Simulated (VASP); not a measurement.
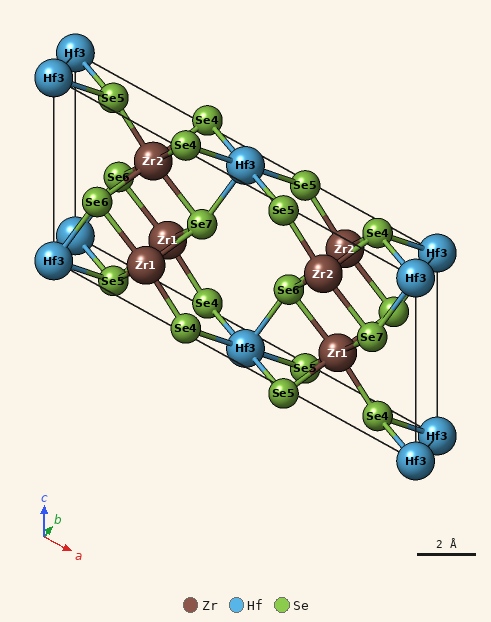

Fig. 1: The starting structure (ball-and-stick view of the cell 2 times as large as that of the calculation, set on its symmetry axes, seen slightly off an axis; atoms are numbered from 1 in the order of the input).

Run report: HfZr2Se4, geometry relaxation (part 1 of 4)

The run: geometry relaxation of HfZr2Se4 (7 atoms in the cell). Method and program: Kohn-Sham DFT of a periodic cell, PBE, VASP PAW PBE potentials, recommended, no spin polarisation (VASP 6.6.1).

The structure was built on a prototype by a generator; it need not be a known phase. The run did not end well.

INCAR:
```
SYSTEM = HfZr2Se4
ALGO = Fast ; EDIFF = 1E-4
EDIFFG = -0.08 ; ENCUT = 520
GGA = PE ; IBRION = 2
ISIF = 3 ; ISMEAR = 0
LASPH = .TRUE. ; LCHARG = .FALSE.
LREAL = .FALSE. ; LWAVE = .FALSE.
NELM = 60 ; NSW = 24
PREC = Normal ; SIGMA = 0.15
```

KPOINTS:
```
k-points
0
G
  4 4 3
  0 0 0
```

POSCAR:
```
HfZr2Se4
1.0
    7.2100000000     -1.8900000000      0.0000000000
    7.2100000000      1.8900000000      0.0000000000
   -2.9736377700      0.0000000000      5.8360927300
Zr Hf Se
2 1 4
Direct
    0.2550000000      0.2550000000      0.2550000000
    0.7450000000      0.7450000000      0.7450000000
    0.0000000000      0.0000000000      0.0000000000
    0.3650000000      0.3650000000      0.0300000000
    0.6350000000      0.6350000000      0.9700000000
    0.1200000000      0.1200000000      0.4530000000
    0.8800000000      0.8800000000      0.5470000000
```

Run on 1 thread of Intel Xeon (Emerald Rapids), 64 GiB of memory available, shared host.

Launched with:
```bash
cat potpaw_PBE.64/Zr_sv/POTCAR potpaw_PBE.64/Hf_pv/POTCAR potpaw_PBE.64/Se/POTCAR > POTCAR
mpirun -np 1 vasp_std > vasp.out
```

OSZICAR:
```
N       E                     dE             d eps       ncg     rms          rms(c)
DAV:   1     0.464126508312E+03    0.46413E+03   -0.28781E+04  1156   0.157E+03
DAV:   2    -0.993481542600E+01   -0.47406E+03   -0.46770E+03  1408   0.394E+02
DAV:   3    -0.490488384640E+02   -0.39114E+02   -0.38740E+02  1728   0.895E+01
DAV:   4    -0.518641568649E+02   -0.28153E+01   -0.28025E+01  1880   0.204E+01
DAV:   5    -0.519624888624E+02   -0.98332E-01   -0.98149E-01  1584   0.310E+00    0.414E+01
RMM:   6    -0.493746663897E+02    0.25878E+01   -0.67886E+00  1315   0.987E+00    0.271E+01
RMM:   7    -0.496834886712E+02   -0.30882E+00   -0.85404E+00  1482   0.979E+00    0.858E+00
RMM:   8    -0.494014122608E+02    0.28208E+00   -0.26629E+00  1190   0.740E+00    0.161E+00
RMM:   9    -0.493796203733E+02    0.21792E-01   -0.21594E-01  1456   0.245E+00    0.104E+00
RMM:  10    -0.493845309300E+02   -0.49106E-02   -0.11041E-01  1731   0.101E+00    0.389E-01
RMM:  11    -0.493866636571E+02   -0.21327E-02   -0.29107E-02  1939   0.534E-01    0.315E-01
RMM:  12    -0.493878205767E+02   -0.11569E-02   -0.13662E-02  1815   0.342E-01    0.193E-01
RMM:  13    -0.493879456472E+02   -0.12507E-03   -0.63932E-03  1807   0.336E-01    0.999E-02
RMM:  14    -0.493880211609E+02   -0.75514E-04   -0.24862E-03  1539   0.167E-01    0.494E-02
RMM:  15    -0.493881192551E+02   -0.98094E-04   -0.10369E-03  1191   0.100E-01    0.327E-02
RMM:  16    -0.493881463799E+02   -0.27125E-04   -0.44361E-04  1092   0.814E-02
   1 F= -.49388146E+02 E0= -.49352277E+02  d E =-.493881E+02
       N       E                     dE             d eps       ncg     rms          rms(c)
DAV:   1    -0.501771266852E+02   -0.78901E+00   -0.75163E+01  1170   0.531E+01    0.870E+00
RMM:   2    -0.498049170043E+02    0.37221E+00   -0.29823E+00  1367   0.104E+01    0.333E+00
RMM:   3    -0.496809615471E+02    0.12396E+00   -0.97297E-01  1465   0.504E+00    0.937E-01
RMM:   4    -0.496961485669E+02   -0.15187E-01   -0.27084E-01  1711   0.207E+00    0.126E+00
RMM:   5    -0.496985895350E+02   -0.24410E-02   -0.60754E-02  1845   0.913E-01    0.937E-01
RMM:   6    -0.497000697173E+02   -0.14802E-02   -0.24126E-02  1930   0.512E-01    0.609E-01
RMM:   7    -0.497002944096E+02   -0.22469E-03   -0.11826E-02  1840   0.409E-01    0.110E-01
RMM:   8    -0.497007580742E+02   -0.46366E-03   -0.53802E-03  1875   0.245E-01    0.556E-02
RMM:   9    -0.497009987345E+02   -0.24066E-03   -0.26954E-03  1486   0.149E-01    0.356E-02
RMM:  10    -0.497010918446E+02   -0.93110E-04   -0.10917E-03  1274   0.110E-01    0.138E-02
RMM:  11    -0.497011303577E+02   -0.38513E-04   -0.54212E-04  1115   0.859E-02
   2 F= -.49701130E+02 E0= -.49666539E+02  d E =-.312984E+00
       N       E                     dE             d eps       ncg     rms          rms(c)
DAV:   1    -0.497015363803E+02   -0.44454E-03   -0.31328E-02  1424   0.105E+00    0.174E-01
RMM:   2    -0.497013428121E+02    0.19357E-03   -0.13116E-03  1233   0.216E-01    0.610E-02
RMM:   3    -0.497012899967E+02    0.52815E-04   -0.44749E-04   995   0.106E-01
   3 F= -.49701290E+02 E0= -.49666652E+02  d E =-.313144E+00
       N       E                     dE             d eps       ncg     rms          rms(c)
DAV:   1    -0.504486420682E+02   -0.74730E+00   -0.62790E+01  1156   0.490E+01    0.104E+01
RMM:   2    -0.499339660382E+02    0.51468E+00   -0.25818E+00  1337   0.971E+00    0.426E+00
RMM:   3    -0.498126230218E+02    0.12134E+00   -0.97659E-01  1401   0.493E+00    0.208E+00
RMM:   4    -0.498392133959E+02   -0.26590E-01   -0.31320E-01  1711   0.217E+00    0.133E+00
RMM:   5    -0.498448967963E+02   -0.56834E-02   -0.64948E-02  1656   0.115E+00    0.395E-01
RMM:   6    -0.498447195403E+02    0.17726E-03   -0.23754E-02  1738   0.655E-01    0.211E-01
RMM:   7    -0.498456255897E+02   -0.90605E-03   -0.99362E-03  1900   0.321E-01    0.629E-02
RMM:   8    -0.498459524222E+02   -0.32683E-03   -0.34929E-03  1703   0.185E-01    0.378E-02
RMM:   9    -0.498460609049E+02   -0.10848E-03   -0.13145E-03  1284   0.120E-01    0.163E-02
RMM:  10    -0.498461155202E+02   -0.54615E-04   -0.65833E-04  1122   0.898E-02
   4 F= -.49846116E+02 E0= -.49817007E+02  d E =-.144826E+00
       N       E                     dE             d eps       ncg     rms          rms(c)
DAV:   1    -0.498548729708E+02   -0.88121E-02   -0.68645E-01  1314   0.513E+00    0.117E+00
RMM:   2    -0.498495242358E+02    0.53487E-02   -0.28316E-02  1331   0.105E+00    0.480E-01
RMM:   3    -0.498481119477E+02    0.14123E-02   -0.96280E-03  1334   0.509E-01    0.215E-01
RMM:   4    -0.498482906462E+02   -0.17870E-03   -0.31499E-03  1624   0.223E-01    0.129E-01
RMM:   5    -0.498483092825E+02   -0.18636E-04   -0.63545E-04  1178   0.123E-01
   5 F= -.49848309E+02 E0= -.49818660E+02  d E =-.147019E+00
       N       E                     dE             d eps       ncg     rms          rms(c)
DAV:   1    -0.498887732385E+02   -0.40483E-01   -0.10081E+01  1156   0.193E+01    0.118E+00
RMM:   2    -0.498910788604E+02   -0.23056E-02   -0.28802E-01  1316   0.321E+00    0.514E-01
RMM:   3    -0.498900399841E+02    0.10389E-02   -0.59710E-02  1600   0.111E+00    0.306E-01
RMM:   4    -0.498902006116E+02   -0.16063E-03   -0.17335E-02  1789   0.490E-01    0.226E-01
RMM:   5    -0.498906193753E+02   -0.41876E-03   -0.62346E-03  1760   0.254E-01    0.669E-02
RMM:   6    -0.498908373072E+02   -0.21793E-03   -0.26690E-03  1414   0.148E-01    0.199E-02
RMM:   7    -0.498909375761E+02   -0.10027E-03   -0.12070E-03  1104   0.989E-02    0.106E-02
RMM:   8    -0.498909917296E+02   -0.54154E-04   -0.72589E-04  1029   0.812E-02
   6 F= -.49890992E+02 E0= -.49863126E+02  d E =-.426824E-01
       N       E                     dE             d eps       ncg     rms          rms(c)
DAV:   1    -0.499041216332E+02   -0.13184E-01   -0.19098E+01  1156   0.266E+01    0.163E+00
RMM:   2    -0.499081487431E+02   -0.40271E-02   -0.55950E-01  1323   0.446E+00    0.706E-01
RMM:   3    -0.499067564065E+02    0.13923E-02   -0.11776E-01  1610   0.156E+00    0.442E-01
RMM:   4    -0.499071833150E+02   -0.42691E-03   -0.35447E-02  1818   0.697E-01    0.314E-01
RMM:   5    -0.499081334458E+02   -0.95013E-03   -0.13478E-02  1852   0.361E-01    0.856E-02
RMM:   6    -0.499086297925E+02   -0.49635E-03   -0.58346E-03  1667   0.213E-01    0.293E-02
RMM:   7    -0.499088733364E+02   -0.24354E-03   -0.28129E-03  1295   0.137E-01    0.174E-02
RMM:   8    -0.499089901683E+02   -0.11683E-03   -0.14457E-03  1152   0.105E-01    0.846E-03
RMM:   9    -0.499090559983E+02   -0.65830E-04   -0.87525E-04   989   0.847E-02
   7 F= -.49909056E+02 E0= -.49883622E+02  d E =-.607467E-01
       N       E                     dE             d eps       ncg     rms          rms(c)
DAV:   1    -0.499579509134E+02   -0.48961E-01   -0.82170E+00  1202   0.176E+01    0.143E+00
RMM:   2    -0.499431143711E+02    0.14837E-01   -0.22256E-01  1345   0.293E+00    0.616E-01
RMM:   3    -0.499379501967E+02    0.51642E-02   -0.59301E-02  1548   0.114E+00    0.325E-01
RMM:   4    -0.499389430668E+02   -0.99287E-03   -0.18385E-02  1808   0.499E-01    0.220E-01
RMM:   5    -0.499393886160E+02   -0.44555E-03   -0.60262E-03  1774   0.247E-01    0.110E-01
RMM:   6    -0.499396375546E+02   -0.24894E-03   -0.27673E-03  1450   0.149E-01    0.307E-02
RMM:   7    -0.499397191622E+02   -0.81608E-04   -0.10419E-03  1136   0.976E-02    0.189E-02
RMM:   8    -0.499397573908E+02   -0.38229E-04   -0.52814E-04  1039   0.790E-02
   8 F= -.49939757E+02 E0= -.49916842E+02  d E =-.307014E-01
       N       E                     dE             d eps       ncg     rms          rms(c)
DAV:   1    -0.499761579532E+02   -0.36439E-01   -0.11575E+01  1164   0.209E+01    0.172E+00
RMM:   2    -0.499556660120E+02    0.20492E-01   -0.31928E-01  1346   0.351E+00    0.733E-01
RMM:   3    -0.499486197016E+02    0.70463E-02   -0.86973E-02  1545   0.137E+00    0.388E-01
RMM:   4    -0.499500169187E+02   -0.13972E-02   -0.26617E-02  1797   0.595E-01    0.265E-01
RMM:   5    -0.499506732612E+02   -0.65634E-03   -0.89475E-03  1827   0.301E-01    0.133E-01
RMM:   6    -0.499510208331E+02   -0.34757E-03   -0.39184E-03  1584   0.179E-01    0.358E-02
RMM:   7    -0.499511580879E+02   -0.13725E-03   -0.16518E-03  1266   0.114E-01    0.230E-02
RMM:   8    -0.499512152231E+02   -0.57135E-04   -0.72480E-04  1084   0.865E-02
   9 F= -.49951215E+02 E0= -.49931615E+02  d E =-.421592E-01
       N       E                     dE             d eps       ncg     rms          rms(c)
DAV:   1    -0.499752445404E+02   -0.24086E-01   -0.13475E+00  1352   0.680E+00    0.791E-01
RMM:   2    -0.499691659700E+02    0.60786E-02   -0.44017E-02  1348   0.111E+00    0.482E-01
RMM:   3    -0.499672523088E+02    0.19137E-02   -0.14226E-02  1572   0.527E-01    0.236E-01
RMM:   4    -0.499672722363E+02   -0.19928E-04   -0.47781E-03  1699   0.266E-01    0.164E-01
RMM:   5    -0.499673615336E+02   -0.89297E-04   -0.15865E-03  1403   0.135E-01    0.349E-02
RMM:   6    -0.499674061596E+02   -0.44626E-04   -0.61019E-04   985   0.804E-02
  10 F= -.49967406E+02 E0= -.49947730E+02  d E =-.161909E-01
       N       E                     dE             d eps       ncg     rms          rms(c)
DAV:   1    -0.500050597009E+02   -0.37698E-01   -0.48880E+00  1168   0.130E+01    0.148E+00
RMM:   2    -0.499850318070E+02    0.20028E-01   -0.17932E-01  1370   0.215E+00    0.897E-01
RMM:   3    -0.499784789187E+02    0.65529E-02   -0.56106E-02  1579   0.101E+00    0.463E-01
RMM:   4    -0.499784889035E+02   -0.99848E-05   -0.19520E-02  1714   0.520E-01    0.331E-01
RMM:   5    -0.499789525022E+02   -0.46360E-03   -0.74282E-03  1691   0.272E-01    0.718E-02
RMM:   6    -0.499792873837E+02   -0.33488E-03   -0.39132E-03  1488   0.160E-01    0.390E-02
RMM:   7    -0.499794058836E+02   -0.11850E-03   -0.14775E-03  1128   0.102E-01    0.144E-02
RMM:   8    -0.499794678620E+02   -0.61978E-04   -0.80608E-04  1058   0.822E-02
  11 F= -.49979468E+02 E0= -.49959597E+02  d E =-.282526E-01
       N       E                     dE             d eps       ncg     rms          rms(c)
DAV:   1    -0.500023620217E+02   -0.22956E-01   -0.32310E+00  1210   0.110E+01    0.114E+00
RMM:   2    -0.499932326932E+02    0.91293E-02   -0.92723E-02  1369   0.180E+00    0.477E-01
RMM:   3    -0.499902676517E+02    0.29650E-02   -0.28383E-02  1606   0.734E-01    0.199E-01
RMM:   4    -0.499904947921E+02   -0.22714E-03   -0.10480E-02  1768   0.356E-01    0.158E-01
RMM:   5    -0.499907764628E+02   -0.28167E-03   -0.38683E-03  1592   0.189E-01    0.660E-02
RMM:   6    -0.499909282046E+02   -0.15174E-03   -0.19993E-03  1341   0.126E-01    0.150E-02
RMM:   7    -0.499909944067E+02   -0.66202E-04   -0.82724E-04  1019   0.851E-02
  12 F= -.49990994E+02 E0= -.49971351E+02  d E =-.115265E-01
       N       E                     dE             d eps       ncg     rms          rms(c)
DAV:   1    -0.499994717417E+02   -0.85435E-02   -0.16966E+00  1306   0.798E+00    0.833E-01
RMM:   2    -0.499944351169E+02    0.50366E-02   -0.47704E-02  1368   0.128E+00    0.347E-01
RMM:   3    -0.499928340051E+02    0.16011E-02   -0.13704E-02  1617   0.515E-01    0.151E-01
RMM:   4    -0.499928742969E+02   -0.40292E-04   -0.53594E-03  1744   0.260E-01    0.112E-01
RMM:   5    -0.499930183473E+02   -0.14405E-03   -0.19248E-03  1395   0.139E-01    0.439E-02
RMM:   6    -0.499930745611E+02   -0.56214E-04   -0.84203E-04  1124   0.897E-02
  13 F= -.49993075E+02 E0= -.49973536E+02  d E =-.136067E-01
       N       E                     dE             d eps       ncg     rms          rms(c)
DAV:   1    -0.500041733022E+02   -0.11155E-01   -0.19227E+00  1184   0.846E+00    0.779E-01
RMM:   2    -0.500019348164E+02    0.22385E-02   -0.55128E-02  1349   0.146E+00    0.301E-01
RMM:   3    -0.500012926631E+02    0.64215E-03   -0.19079E-02  1557   0.608E-01    0.165E-01
RMM:   4    -0.500016794835E+02   -0.38682E-03   -0.55716E-03  1672   0.253E-01    0.980E-02
RMM:   5    -0.500018136358E+02   -0.13415E-03   -0.22581E-03  1312   0.140E-01    0.455E-02
RMM:   6    -0.500018929790E+02   -0.79343E-04   -0.10053E-03   960   0.866E-02    0.188E-02
RMM:   7    -0.500019305670E+02   -0.37588E-04   -0.56214E-04   995   0.714E-02
  14 F= -.50001931E+02 E0= -.49982764E+02  d E =-.885601E-02
       N       E                     dE             d eps       ncg     rms          rms(c)
DAV:   1    -0.500349801275E+02   -0.33087E-01   -0.17258E+01  1156   0.253E+01    0.225E+00
RMM:   2    -0.500166685364E+02    0.18312E-01   -0.48705E-01  1326   0.436E+00    0.907E-01
RMM:   3    -0.500100383349E+02    0.66302E-02   -0.16173E-01  1545   0.181E+00    0.475E-01
RMM:   4    -0.500131978342E+02   -0.31595E-02   -0.45533E-02  1762   0.737E-01    0.314E-01
RMM:   5    -0.500140483369E+02   -0.85050E-03   -0.16938E-02  1746   0.394E-01    0.147E-01
RMM:   6    -0.500148582332E+02   -0.80990E-03   -0.95571E-03  1729   0.247E-01    0.574E-02
RMM:   7    -0.500151751246E+02   -0.31689E-03   -0.41240E-03  1419   0.150E-01    0.384E-02
RMM:   8    -0.500153307513E+02   -0.15563E-03   -0.19673E-03  1119   0.105E-01    0.175E-02
RMM:   9    -0.500154111207E+02   -0.80369E-04   -0.10678E-03  1046   0.845E-02    0.131E-02
RMM:  10    -0.500154485972E+02   -0.37477E-04   -0.55968E-04   918   0.728E-02
  15 F= -.50015449E+02 E0= -.49997371E+02  d E =-.223740E-01
       N       E                     dE             d eps       ncg     rms          rms(c)
DAV:   1    -0.500232555483E+02   -0.78444E-02   -0.13440E+00  1342   0.702E+00    0.455E-01
RMM:   2    -0.500245076779E+02   -0.12521E-02   -0.36218E-02  1306   0.117E+00    0.179E-01
RMM:   3    -0.500245401179E+02   -0.32440E-04   -0.70919E-03  1610   0.385E-01    0.110E-01
RMM:   4    -0.500246149538E+02   -0.74836E-04   -0.22419E-03  1592   0.167E-01    0.824E-02
RMM:   5    -0.500246691320E+02   -0.54178E-04   -0.85750E-04  1084   0.902E-02
  16 F= -.50024669E+02 E0= -.50007181E+02  d E =-.922053E-02
       N       E                     dE             d eps       ncg     rms          rms(c)
DAV:   1    -0.500302921838E+02   -0.56772E-02   -0.12075E+01  1156   0.210E+01    0.138E+00
RMM:   2    -0.500408308859E+02   -0.10539E-01   -0.32825E-01  1309   0.358E+00    0.539E-01
RMM:   3    -0.500419201154E+02   -0.10892E-02   -0.73937E-02  1604   0.120E+00    0.346E-01
RMM:   4    -0.500429506156E+02   -0.10305E-02   -0.24785E-02  1820   0.514E-01    0.260E-01
RMM:   5    -0.500435566089E+02   -0.60599E-03   -0.97870E-03  1747   0.274E-01    0.110E-01
RMM:   6    -0.500439669815E+02   -0.41037E-03   -0.50248E-03  1601   0.182E-01    0.278E-02
RMM:   7    -0.500441479669E+02   -0.18099E-03   -0.22579E-03  1249   0.117E-01    0.197E-02
RMM:   8    -0.500442344737E+02   -0.86507E-04   -0.10867E-03   986   0.869E-02    0.128E-02
RMM:   9    -0.500442737803E+02   -0.39307E-04   -0.59042E-04   957   0.728E-02
  17 F= -.50044274E+02 E0= -.50028591E+02  d E =-.288252E-01
       N       E                     dE             d eps       ncg     rms          rms(c)
DAV:   1    -0.499814053331E+02    0.62829E-01   -0.48435E+01  1160   0.421E+01    0.282E+00
RMM:   2    -0.500249720675E+02   -0.43567E-01   -0.13827E+00  1306   0.728E+00    0.109E+00
RMM:   3    -0.500277127356E+02   -0.27407E-02   -0.29475E-01  1571   0.248E+00    0.682E-01
RMM:   4    -0.500322418951E+02   -0.45292E-02   -0.10005E-01  1797   0.106E+00    0.522E-01
RMM:   5    -0.500345491981E+02   -0.23073E-02   -0.37170E-02  1808   0.562E-01    0.198E-01
RMM:   6    -0.500359952299E+02   -0.14460E-02   -0.17869E-02  1820   0.356E-01    0.620E-02
RMM:   7    -0.500366167610E+02   -0.62153E-03   -0.77164E-03  1622   0.218E-01    0.467E-02
RMM:   8    -0.500369486710E+02   -0.33191E-03   -0.38423E-03  1345   0.146E-01    0.315E-02
RMM:   9    -0.500370752788E+02   -0.12661E-03   -0.16130E-03  1120   0.110E-01    0.107E-02
RMM:  10    -0.500371546482E+02   -0.79369E-04   -0.10206E-03  1059   0.911E-02    0.600E-03
RMM:  11    -0.500371913170E+02   -0.36669E-04   -0.52259E-04   903   0.754E-02
  18 F= -.50037191E+02 E0= -.50025786E+02  d E =-.217427E-01
       N       E                     dE             d eps       ncg     rms          rms(c)
DAV:   1    -0.500312653183E+02    0.58893E-02   -0.18902E+01  1158   0.263E+01    0.170E+00
RMM:   2    -0.500457816821E+02   -0.14516E-01   -0.52216E-01  1288   0.449E+00    0.680E-01
RMM:   3    -0.500465568207E+02   -0.77514E-03   -0.11273E-01  1568   0.153E+00    0.411E-01
RMM:   4    -0.500479124761E+02   -0.13557E-02   -0.34947E-02  1784   0.642E-01    0.318E-01
RMM:   5    -0.500486799531E+02   -0.76748E-03   -0.13355E-02  1741   0.340E-01    0.132E-01
RMM:   6    -0.500491837506E+02   -0.50380E-03   -0.66192E-03  1667   0.224E-01    0.333E-02
```

The PBE cell relaxation behind this (7 atoms in its input) lasted 13 min of wall time on one MPI rank of Intel Xeon Platinum 8559C (Emerald Rapids). The machine was shared, so the time is rough.
